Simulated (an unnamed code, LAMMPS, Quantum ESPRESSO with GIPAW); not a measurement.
# Melt-quench, DFT and GIPAW on a model aluminate glass, part 3 of 3

LAMMPS, the unnamed code and Quantum ESPRESSO with GIPAW; PBE.

So far. Step 3 (Field gradients): The largest coupling is 92.2 MHz, on Sr11 (Sr[5]).

## 6. NMR parameters atom by atom

To read the numbers as a spectroscopist would, each atom is sorted by its first and second neighbours.

Shifts follow from reference lines fitted to measured solids with this functional and these files. 27Al: δ = (560.1 − σ) / 0.902, zero at aqueous Al3+, fitted to 7 measured sites in Al2O3, Al2PO4(OH)3, Al2SiO5, AlOOH, AlPO4 and Na2Al2B2O7, with a scatter of 4.0 ppm (standard error over the points kept). Those crystals were relaxed in atoms and cell by the unnamed code on the PAW set used for this model (soft_1). The σ that goes into the line is σ_iso plus the shape term of a spherical sample, 7.7 ppm here. Of the shifts, all of 27Al (fitted from 12.6 to 70.3 ppm) lie beyond the fitted range, where the error can exceed the scatter.

The shieldings hold no macroscopic shape term. Neighbours count within bond cut-offs, each next neighbour once, also across a shared edge; Qn counts bridges to any network cation, and angles are those at anions between two network cations; modifiers count anions within a fixed reach (Li 2.6, Na and Ca 3.0, Sr 3.2, Ba 3.4, K 3.45 Å to O), and bonds to H stay out of an anion's mean; (×n) marks like atoms. Qn is a tetrahedron with n bridging anions; a number in brackets is a coordination number. C_Q is for 27Al, 17O and 87Sr.

```
atom       surroundings                             further  mean bond (Å)  bridge angle (°)  σ_iso (ppm)  span (ppm)  δ_iso (ppm)  C_Q (MHz)   η_Q
 Al1              Al[4]  next 4 Al (an anion bridges three)          1.816               118        474.4        81.1         86.4      10.39  0.94
 Al2              Al[4]                           next 3 Al          1.787               125        477.0        26.8         83.5      -3.79  0.40
 Al3              Al[4]                           next 3 Al          1.774               120        469.2        23.0         92.2      -3.84  0.74
 Al4              Al[4]                           next 4 Al          1.801               120        476.3        27.2         84.3       4.82  0.54
 Al5              Al[4]  next 3 Al (an anion bridges three)          1.815               123        477.2        71.2         83.4      10.88  0.78
 Al6              Al[4]  next 5 Al (an anion bridges three)          1.770               127        474.5        29.4         86.4      -4.68  0.96
 Sr7              Sr[6]                                   -          2.599                 -         2734         194            -       58.7  0.52
 Sr8              Sr[7]                                   -          2.634                 -         2738         198            -       60.2  0.68
 Sr9              Sr[6]                                   -          2.619                 -         2737         271            -       81.9  0.66
Sr10              Sr[5]                                   -          2.656                 -         2949         148            -      -49.9  0.51
Sr11              Sr[5]                                   -          2.488                 -         2702         407            -      -92.2  0.54
 O12  non-bridging Al-O                           near 4 Sr          1.780                 -         33.8       101.2            -      -2.48  0.65
 O13   bridging Al-O-Al                           near 1 Sr          1.737               145        171.1        40.8            -      -2.35  0.62
 O14   bridging Al-O-Al                           near 1 Sr          1.805               119        152.3        88.9            -      -2.75  0.32
 O15    O on 3 (AlAlAl)                           near 1 Sr          1.869                 -        177.7        31.2            -       3.36  0.29
 O16   bridging Al-O-Al                           near 1 Sr          1.785               123        133.2       124.6            -      -2.82  0.36
 O17   bridging Al-O-Al                           near 2 Sr          1.762               116        128.2        65.6            -       1.55  0.55
 O18  non-bridging Al-O                           near 3 Sr          1.762                 -         47.2        82.2            -      -1.89  0.97
 O19  non-bridging Al-O                           near 3 Sr          1.787                 -         37.6       116.4            -      -2.02  0.29
 O20  non-bridging Al-O                           near 3 Sr          1.746                 -         32.0       116.0            -      -1.36  0.16
 O21   bridging Al-O-Al                           near 2 Sr          1.791               124        165.3        50.2            -      -2.32  0.94
 O22   bridging Al-O-Al                           near 1 Sr          1.794               119        192.3        25.6            -      -2.16  0.38
 O23  non-bridging Al-O                           near 3 Sr          1.787                 -        -22.8       127.7            -      -2.24  0.23
 O24   bridging Al-O-Al                           near 2 Sr          1.816               112        165.1        56.4            -      -2.26  0.91
 O25   bridging Al-O-Al                           near 2 Sr          1.803               120        160.0        36.6            -      -2.17  0.69
```

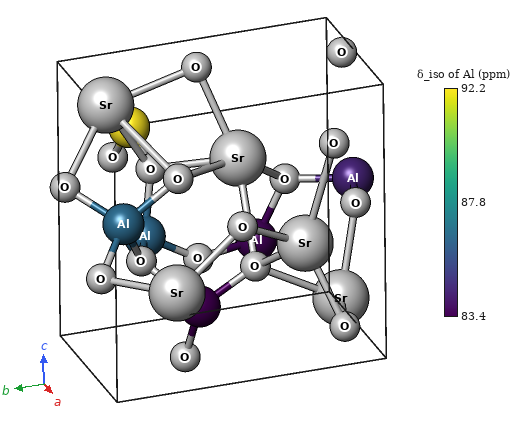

The Al atoms coloured by δ_iso. Bonds to atoms that aren't drawn are left out. Some periodic images of atoms are drawn too.

Gathered by surroundings (P_Q = |C_Q| (1 + η²/3)^½):

```
nucleus       surroundings  atoms  scale  mean (ppm)     range (ppm)  mean P_Q (MHz)
   27Al              Al[4]      6  δ_iso        86.0    83.4 to 92.2            7.04
    17O  non-bridging Al-O      5  σ_iso        25.6   -22.8 to 47.2            2.10
    17O   bridging Al-O-Al      8  σ_iso       158.4  128.2 to 192.3            2.44
    17O    O on 3 (AlAlAl)      1  σ_iso       177.7               -            3.40
   87Sr              Sr[6]      2  σ_iso        2735    2734 to 2737           74.48
   87Sr              Sr[7]      1  σ_iso        2738               -           64.72
   87Sr              Sr[5]      2  σ_iso        2825    2702 to 2949           74.25
```

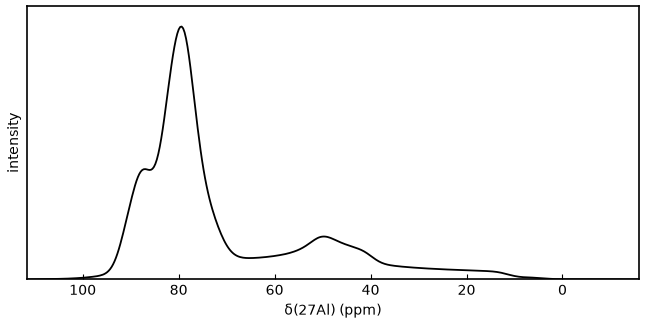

Simulated spectrum: 27Al fast MAS, 14.1 T (156.6 MHz), central transition to second order, lines broadened by 4 ppm; rigid lattice, with dipolar and J couplings and satellite transitions left out. Well-separated maxima, weaker and overlapping ones left out (ppm: height): 79.4: 1.00, 49.9: 0.17.

## 7. Outcome

```
non-bridging anions per network cation : 0.83
27Al, Al with 4 neighbours             : 6 atoms, mean δ_iso 86.0 ppm, mean P_Q 7.04 MHz
17O, non-bridging Al-O                 : 5 atoms, mean σ_iso 25.6 ppm, mean P_Q 2.10 MHz
17O, bridging Al-O-Al                  : 8 atoms, mean σ_iso 158.4 ppm, mean P_Q 2.44 MHz
17O, O on 3 (AlAlAl)                   : 1 atom, mean σ_iso 177.7 ppm, mean P_Q 3.40 MHz
87Sr, Sr with 6 neighbours             : 2 atoms, mean σ_iso 2735 ppm, mean P_Q 74.48 MHz
87Sr, Sr with 7 neighbours             : 1 atom, mean σ_iso 2738 ppm, mean P_Q 64.72 MHz
87Sr, Sr with 5 neighbours             : 2 atoms, mean σ_iso 2825 ppm, mean P_Q 74.25 MHz
```

What this shows: The 25 atoms fall into 7 classes of surroundings; 27Al covers δ_iso 83.4 to 92.2 ppm over Al[4]. Non-bridging oxygens have smaller couplings than bridging ones (mean P_Q 2.1 against 2.4 MHz). The 87Sr classes overlap, and bond length explains only part of their spread (correlation with the shift (read from the shieldings) -0.61 over 5 atoms). The cell grew by 3.4 % in volume. Not shown: 1 further run without a result: gipaw.x (mixing far too strong) reached its time limit. A cell this small, quenched at 50 K/ps, samples local units but gives no reliable shares of them. Strain and the lack of motion tend to raise the couplings of tetrahedral and modifier sites above measured ones. Non-bridging oxygen on aluminium is rare in real glasses unless modifiers are in large excess, and a fast quench makes more of it. In tests on four oxide crystals this set-up gave field gradients 4 to 9 % above those of a second PAW code at oxygen, and 6 % below at Al in corundum. Semilocal functionals place the empty d states of Sr too low, which deshields neighbouring O and F too much. The k mesh (2×2×2, shifted) is coarse and was not converged for this cell.

[Banner, clock, file and message-heading lines were taken out of the pw.x and gipaw.x logs.]

[Logs are printed without paths, hosts, clocks, repeated set-up lines and the standing remarks that a program may print on its own settings, such as how far it seeks lower states.]

[Hosts, paths, dates, database ids (printed as entryN), source tags and the programs' standing remarks are cut or masked in the printed files.]

[Where a shifted k mesh is named, it is that of the shielding runs; field gradients and relaxations by the unnamed code can have run on the unshifted mesh.]

[This study's Quantum ESPRESSO runs used a patched development version (8.0dev).]
